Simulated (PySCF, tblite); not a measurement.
# AsN2F3, a complex of two parts: NMR shifts, interaction energy, infrared bands, spin-spin couplings and core binding energies, part 2 of 4

tblite 0.8.0 and PySCF 2.14.0. Atoms count from 0, parts from 1. Earlier steps stand in the parts before.

## (5) Interaction energy: wB97M-D3(BJ)/def2-TZVPD

Job settings and geometry (Å):

```
{"job": {"kind": "inter", "xc": "wB97M-D3(BJ)", "basis": "def2-TZVPD", "pairs": false}, "charge": 0, "multiplicity": 1, "parts": [{"atoms": "0-3", "charge": 0, "multiplicity": 1}, {"atoms": "4-5", "charge": 0, "multiplicity": 1}]}
F     -1.167699    -1.146474    -0.630009
As    -0.057849    -0.489599     0.536833
F      1.344143    -0.621156    -0.481850
F     -0.394485     1.172512     0.156448
N      2.197979     1.210820     2.003360
N      2.976503     1.909199     2.334535
```

Method: wB97M-D3(BJ)/def2-TZVPD interaction energy, counterpoise and uncorrected, gas phase.

The log of the run:

```text
part 1, own basis, geometry of the cluster
coarse grid: 23232 points
cycle   1  E = -2535.5305317828  dE = -5.182e-01  |g| = 1.020e+00  |ddm| = 1.617e+00
cycle   2  E = -2535.4613591200  dE =  6.917e-02  |g| = 1.342e+00  |ddm| = 1.108e+00
cycle   3  E = -2535.6943752988  dE = -2.330e-01  |g| = 5.086e-02  |ddm| = 5.353e-01
cycle   4  E = -2535.6947910349  dE = -4.157e-04  |g| = 2.265e-02  |ddm| = 5.077e-02
cycle   5  E = -2535.6948760032  dE = -8.497e-05  |g| = 5.860e-03  |ddm| = 1.685e-02
cycle   6  E = -2535.6948859665  dE = -9.963e-06  |g| = 1.338e-03  |ddm| = 7.788e-03
final grid: 47888 points
cycle   7  E = -2535.6948753679  dE = -1.393e-06  |g| = 9.624e-04  |ddm| = 3.455e-03
cycle   8  E = -2535.6948755266  dE = -1.587e-07  |g| = 1.027e-03  |ddm| = 1.257e-03
cycle   9  E = -2535.6948756641  dE = -1.376e-07  |g| = 1.406e-04  |ddm| = 4.799e-04
cycle  10  E = -2535.6948756838  dE = -1.971e-08  |g| = 5.793e-05  |ddm| = 4.702e-04
cycle  11  E = -2535.6948756845  dE = -6.535e-10  |g| = 1.156e-05  |ddm| = 7.155e-05
converged SCF energy = -2535.6948756845

part 2, own basis, geometry of the cluster
coarse grid: 10240 points
cycle   1  E = -109.6046154625  dE =  4.571e-02  |g| = 1.678e-01  |ddm| = 1.301e+00
cycle   2  E = -109.6104077456  dE = -5.792e-03  |g| = 7.369e-02  |ddm| = 1.520e-01
cycle   3  E = -109.6113035364  dE = -8.958e-04  |g| = 6.550e-03  |ddm| = 4.567e-02
cycle   4  E = -109.6113177197  dE = -1.418e-05  |g| = 1.069e-03  |ddm| = 1.770e-02
cycle   5  E = -109.6113181995  dE = -4.798e-07  |g| = 2.348e-04  |ddm| = 1.191e-03
final grid: 21984 points
cycle   6  E = -109.6113167389  dE = -3.524e-08  |g| = 8.074e-05  |ddm| = 5.376e-04
cycle   7  E = -109.6113167417  dE = -2.839e-09  |g| = 3.114e-05  |ddm| = 1.390e-04
cycle   8  E = -109.6113167420  dE = -2.894e-10  |g| = 8.445e-06  |ddm| = 5.212e-05
converged SCF energy = -109.6113167420

part 1, own basis, relaxed alone
coarse grid: 23232 points
cycle   1  E = -2535.5314327619  dE = -5.140e-01  |g| = 1.018e+00  |ddm| = 1.619e+00
cycle   2  E = -2535.4634703607  dE =  6.796e-02  |g| = 1.337e+00  |ddm| = 1.104e+00
cycle   3  E = -2535.6944339836  dE = -2.310e-01  |g| = 5.068e-02  |ddm| = 5.330e-01
cycle   4  E = -2535.6948482229  dE = -4.142e-04  |g| = 2.251e-02  |ddm| = 5.070e-02
cycle   5  E = -2535.6949324073  dE = -8.418e-05  |g| = 5.862e-03  |ddm| = 1.680e-02
cycle   6  E = -2535.6949423214  dE = -9.914e-06  |g| = 1.328e-03  |ddm| = 7.768e-03
final grid: 47888 points
cycle   7  E = -2535.6949779404  dE = -1.432e-06  |g| = 9.358e-04  |ddm| = 3.379e-03
cycle   8  E = -2535.6949781049  dE = -1.645e-07  |g| = 9.828e-04  |ddm| = 1.242e-03
cycle   9  E = -2535.6949782315  dE = -1.265e-07  |g| = 1.418e-04  |ddm| = 4.679e-04
cycle  10  E = -2535.6949782513  dE = -1.982e-08  |g| = 5.415e-05  |ddm| = 4.700e-04
cycle  11  E = -2535.6949782519  dE = -6.285e-10  |g| = 9.862e-06  |ddm| = 7.287e-05
converged SCF energy = -2535.6949782519

part 2, own basis, relaxed alone
coarse grid: 10240 points
cycle   1  E = -109.6045708510  dE =  4.456e-02  |g| = 1.682e-01  |ddm| = 1.300e+00
cycle   2  E = -109.6103818196  dE = -5.811e-03  |g| = 7.387e-02  |ddm| = 1.523e-01
cycle   3  E = -109.6112822988  dE = -9.005e-04  |g| = 6.548e-03  |ddm| = 4.575e-02
cycle   4  E = -109.6112964828  dE = -1.418e-05  |g| = 1.069e-03  |ddm| = 1.769e-02
cycle   5  E = -109.6112969631  dE = -4.803e-07  |g| = 2.349e-04  |ddm| = 1.190e-03
final grid: 21984 points
cycle   6  E = -109.6112971404  dE = -3.436e-08  |g| = 7.880e-05  |ddm| = 5.559e-04
cycle   7  E = -109.6112971431  dE = -2.768e-09  |g| = 3.007e-05  |ddm| = 1.382e-04
cycle   8  E = -109.6112971434  dE = -2.780e-10  |g| = 8.368e-06  |ddm| = 5.174e-05
converged SCF energy = -109.6112971434

cluster
final grid: 69872 points
cycle   1  E = -2645.3067958154  dE = -1.405e-03  |g| = 2.440e-02  |ddm| = 6.688e-01
cycle   2  E = -2645.3067638118  dE =  3.200e-05  |g| = 3.470e-02  |ddm| = 7.390e-02
cycle   3  E = -2645.3069769616  dE = -2.131e-04  |g| = 3.233e-03  |ddm| = 1.674e-02
cycle   4  E = -2645.3069822906  dE = -5.329e-06  |g| = 1.348e-03  |ddm| = 1.172e-02
cycle   5  E = -2645.3069826724  dE = -3.818e-07  |g| = 5.246e-04  |ddm| = 1.888e-03
cycle   6  E = -2645.3069827187  dE = -4.636e-08  |g| = 1.224e-04  |ddm| = 4.834e-04
cycle   7  E = -2645.3069827239  dE = -5.208e-09  |g| = 4.598e-05  |ddm| = 3.362e-04
cycle   8  E = -2645.3069827246  dE = -6.603e-10  |g| = 1.117e-05  |ddm| = 9.112e-05
converged SCF energy = -2645.3069827246

part 1 in the basis of the cluster
final grid: 69872 points
cycle   1  E = -2535.6949877999  dE = -1.127e-04  |g| = 1.472e-03  |ddm| = 2.913e-01
cycle   2  E = -2535.6949886031  dE = -8.032e-07  |g| = 2.519e-04  |ddm| = 2.774e-02
cycle   3  E = -2535.6949886195  dE = -1.639e-08  |g| = 1.719e-04  |ddm| = 3.786e-03
cycle   4  E = -2535.6949886215  dE = -1.953e-09  |g| = 1.507e-05  |ddm| = 3.438e-04
cycle   5  E = -2535.6949886215  dE = -3.820e-11  |g| = 1.167e-05  |ddm| = 1.178e-04
converged SCF energy = -2535.6949886215

part 2 in the basis of the cluster
final grid: 69872 points
cycle   1  E = -109.6114018585  dE = -8.508e-05  |g| = 1.697e-03  |ddm| = 4.720e-01
cycle   2  E = -109.6114037378  dE = -1.879e-06  |g| = 3.107e-04  |ddm| = 4.501e-02
cycle   3  E = -109.6114038176  dE = -7.983e-08  |g| = 5.107e-05  |ddm| = 7.150e-03
cycle   4  E = -109.6114038183  dE = -6.672e-10  |g| = 2.698e-05  |ddm| = 2.409e-04
converged SCF energy = -109.6114038183

Interaction energy (kcal/mol)
  counterpoise       -1.250
  uncorrected        -1.376
  dispersion part    -0.880
  deformation         0.051
  binding            -1.199

Decomposition of the uncorrected value (kcal/mol)
  electrostatic      -2.285
  Pauli               2.788
  orbital            -0.999
  dispersion         -0.880

Charge of each part in the cluster: -0.008 0.008
```

Run time: 49 s. Hardware: 1 thread of Arm Neoverse V1, shared host; peak memory 0.88 GiB.

Contacts at this geometry (a selection, picked against the atoms' radii; other short pairs can be missing):

```
   atoms  distance (Å)  kind (by distance and angle)  angle (°)
As1···N4          3.18  inside the van der Waals sum          –
```

The decomposition goes in steps from the parts' own densities: electrostatics between them unchanged, then the rise on making their orbitals orthogonal (called Pauli here; it holds the exchange-correlation between the parts too, so it can be small or negative at long range), then orbital relaxation, then the dispersion term. Charges of the parts share the cluster's density out in proportion to the parts' own densities.

The SCF energies in the log hold no dispersion term; the tabulated energies do.

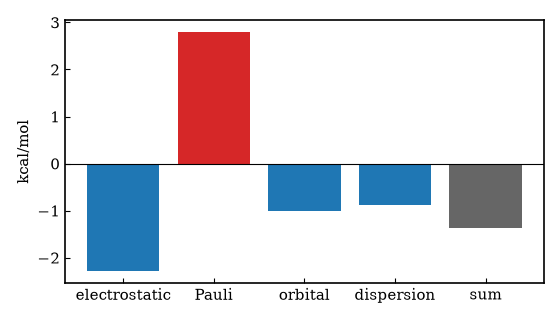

The terms of the uncorrected interaction energy.

The parts:

```
part     SMILES  deformation (kcal/mol)  HOMO alone (eV)  charge in the cluster (e)
   1  F[As](F)F                    0.06           -12.44                     -0.008
   2        N#N                   -0.01           -14.89                      0.008
```

A deformation below zero shows that the part was relaxed at another level.

## (6) Interaction energy: PBE0-D3(BJ)/def2-TZVPD

Job settings and geometry (Å):

```
{"job": {"kind": "inter", "xc": "PBE0", "basis": "def2-TZVPD", "disp": "d3bj"}, "charge": 0, "multiplicity": 1, "parts": [{"atoms": "0-3", "charge": 0, "multiplicity": 1}, {"atoms": "4-5", "charge": 0, "multiplicity": 1}]}
F     -1.167699    -1.146474    -0.630009
As    -0.057849    -0.489599     0.536833
F      1.344143    -0.621156    -0.481850
F     -0.394485     1.172512     0.156448
N      2.197979     1.210820     2.003360
N      2.976503     1.909199     2.334535
```

Level: PBE0-D3(BJ)/def2-TZVPD interaction energy, counterpoise and uncorrected, gas phase.

The log of the run:

```text
part 1, own basis, geometry of the cluster
coarse grid: 23232 points
cycle   1  E = -2534.9091593937  dE = -3.921e-01  |g| = 1.053e+00  |ddm| = 1.658e+00
cycle   2  E = -2534.5225803016  dE =  3.866e-01  |g| = 1.936e+00  |ddm| = 1.408e+00
cycle   3  E = -2535.0735809811  dE = -5.510e-01  |g| = 8.538e-02  |ddm| = 8.772e-01
cycle   4  E = -2535.0742117200  dE = -6.307e-04  |g| = 4.022e-02  |ddm| = 6.770e-02
cycle   5  E = -2535.0743724626  dE = -1.607e-04  |g| = 3.186e-03  |ddm| = 1.697e-02
cycle   6  E = -2535.0743743146  dE = -1.852e-06  |g| = 1.395e-03  |ddm| = 2.417e-03
final grid: 47888 points
cycle   7  E = -2535.0743892664  dE =  3.585e-07  |g| = 2.465e-03  |ddm| = 2.083e-03
cycle   8  E = -2535.0743870583  dE =  2.208e-06  |g| = 4.543e-03  |ddm| = 3.069e-03
cycle   9  E = -2535.0743901866  dE = -3.128e-06  |g| = 6.166e-05  |ddm| = 1.992e-03
cycle  10  E = -2535.0743901871  dE = -5.075e-10  |g| = 6.940e-06  |ddm| = 4.512e-05
converged SCF energy = -2535.0743901871

part 2, own basis, geometry of the cluster
coarse grid: 2128 points
cycle   1  E = -109.4495413888  dE =  1.310e-01  |g| = 1.029e-01  |ddm| = 1.274e+00
cycle   2  E = -109.4509692772  dE = -1.428e-03  |g| = 4.708e-02  |ddm| = 1.012e-01
cycle   3  E = -109.4513864281  dE = -4.172e-04  |g| = 9.171e-03  |ddm| = 3.514e-02
cycle   4  E = -109.4514032398  dE = -1.681e-05  |g| = 5.119e-04  |ddm| = 5.414e-03
cycle   5  E = -109.4514032869  dE = -4.709e-08  |g| = 7.836e-05  |ddm| = 4.391e-04
final grid: 21984 points
cycle   6  E = -109.4466348769  dE = -6.302e-06  |g| = 2.479e-03  |ddm| = 4.990e-02
cycle   7  E = -109.4466355020  dE = -6.251e-07  |g| = 1.552e-03  |ddm| = 2.549e-03
cycle   8  E = -109.4466359811  dE = -4.791e-07  |g| = 4.579e-05  |ddm| = 9.600e-04
cycle   9  E = -109.4466359815  dE = -4.090e-10  |g| = 4.996e-06  |ddm| = 4.921e-05
converged SCF energy = -109.4466359815

part 1, own basis, relaxed alone
coarse grid: 23232 points
cycle   1  E = -2534.9101763391  dE = -3.886e-01  |g| = 1.051e+00  |ddm| = 1.660e+00
cycle   2  E = -2534.5292270680  dE =  3.809e-01  |g| = 1.927e+00  |ddm| = 1.401e+00
cycle   3  E = -2535.0736656593  dE = -5.444e-01  |g| = 8.491e-02  |ddm| = 8.720e-01
cycle   4  E = -2535.0742921097  dE = -6.265e-04  |g| = 3.977e-02  |ddm| = 6.732e-02
cycle   5  E = -2535.0744492080  dE = -1.571e-04  |g| = 2.985e-03  |ddm| = 1.678e-02
cycle   6  E = -2535.0744510966  dE = -1.889e-06  |g| = 5.521e-04  |ddm| = 2.212e-03
final grid: 47888 points
cycle   7  E = -2535.0745243840  dE = -2.891e-07  |g| = 6.030e-04  |ddm| = 1.363e-03
cycle   8  E = -2535.0745242916  dE =  9.232e-08  |g| = 9.820e-04  |ddm| = 7.038e-04
cycle   9  E = -2535.0745244350  dE = -1.434e-07  |g| = 9.485e-05  |ddm| = 4.578e-04
cycle  10  E = -2535.0745244363  dE = -1.262e-09  |g| = 1.008e-05  |ddm| = 5.453e-05
cycle  11  E = -2535.0745244363  dE = -1.000e-11  |g| = 6.694e-06  |ddm| = 7.332e-06
converged SCF energy = -2535.0745244363

part 2, own basis, relaxed alone
coarse grid: 2128 points
cycle   1  E = -109.4494681449  dE =  1.300e-01  |g| = 1.032e-01  |ddm| = 1.274e+00
cycle   2  E = -109.4509036777  dE = -1.436e-03  |g| = 4.741e-02  |ddm| = 1.012e-01
cycle   3  E = -109.4513272196  dE = -4.235e-04  |g| = 9.129e-03  |ddm| = 3.530e-02
cycle   4  E = -109.4513438868  dE = -1.667e-05  |g| = 5.133e-04  |ddm| = 5.396e-03
cycle   5  E = -109.4513439341  dE = -4.731e-08  |g| = 7.832e-05  |ddm| = 4.405e-04
final grid: 21984 points
cycle   6  E = -109.4466155586  dE = -6.279e-06  |g| = 2.455e-03  |ddm| = 4.552e-02
cycle   7  E = -109.4466161714  dE = -6.128e-07  |g| = 1.535e-03  |ddm| = 2.497e-03
cycle   8  E = -109.4466166400  dE = -4.686e-07  |g| = 4.664e-05  |ddm| = 9.495e-04
cycle   9  E = -109.4466166404  dE = -4.222e-10  |g| = 5.151e-06  |ddm| = 4.900e-05
converged SCF energy = -109.4466166404

cluster
final grid: 69872 points
cycle   1  E = -2644.5219022038  dE = -1.481e-03  |g| = 3.424e-02  |ddm| = 7.446e-01
cycle   2  E = -2644.5208609621  dE =  1.041e-03  |g| = 8.296e-02  |ddm| = 5.870e-02
cycle   3  E = -2644.5221456282  dE = -1.285e-03  |g| = 3.388e-03  |ddm| = 3.441e-02
cycle   4  E = -2644.5221473232  dE = -1.695e-06  |g| = 1.774e-03  |ddm| = 3.948e-03
cycle   5  E = -2644.5221477254  dE = -4.022e-07  |g| = 8.548e-04  |ddm| = 1.507e-03
cycle   6  E = -2644.5221478401  dE = -1.147e-07  |g| = 9.535e-05  |ddm| = 6.411e-04
cycle   7  E = -2644.5221478413  dE = -1.245e-09  |g| = 3.149e-05  |ddm| = 8.742e-05
cycle   8  E = -2644.5221478414  dE = -1.028e-10  |g| = 9.166e-06  |ddm| = 2.102e-05
converged SCF energy = -2644.5221478414

part 1 in the basis of the cluster
final grid: 69872 points
cycle   1  E = -2535.0745081609  dE = -1.183e-04  |g| = 5.332e-04  |ddm| = 2.912e-01
cycle   2  E = -2535.0745082380  dE = -7.709e-08  |g| = 2.388e-04  |ddm| = 8.469e-03
cycle   3  E = -2535.0745082406  dE = -2.687e-09  |g| = 1.155e-04  |ddm| = 3.358e-04
cycle   4  E = -2535.0745082415  dE = -8.281e-10  |g| = 4.111e-05  |ddm| = 1.318e-04
cycle   5  E = -2535.0745082417  dE = -2.688e-10  |g| = 4.539e-06  |ddm| = 2.203e-05
converged SCF energy = -2535.0745082417

part 2 in the basis of the cluster
final grid: 69872 points
cycle   1  E = -109.4467138107  dE = -7.799e-05  |g| = 5.149e-04  |ddm| = 6.279e-01
cycle   2  E = -109.4467139278  dE = -1.172e-07  |g| = 1.341e-04  |ddm| = 1.661e-02
cycle   3  E = -109.4467139307  dE = -2.860e-09  |g| = 7.500e-05  |ddm| = 7.193e-04
cycle   4  E = -109.4467139312  dE = -5.222e-10  |g| = 5.592e-05  |ddm| = 1.122e-04
cycle   5  E = -109.4467139318  dE = -5.859e-10  |g| = 2.157e-06  |ddm| = 2.254e-05
converged SCF energy = -109.4467139318

Interaction energy (kcal/mol)
  counterpoise       -1.383
  uncorrected        -1.506
  dispersion part    -0.802
  deformation         0.072
  binding            -1.311

Decomposition of the uncorrected value (kcal/mol)
  electrostatic      -2.162
  Pauli               2.542
  orbital            -1.084
  dispersion         -0.802

Charge of each part in the cluster: -0.009 0.009
```

Wall time 30 s (1 thread of Arm Neoverse V1, shared host); peak memory 0.88 GiB.

In short: -1.38 kcal/mol with counterpoise, basis-set superposition error 0.12.

(Part 2 of 4 ends here.)
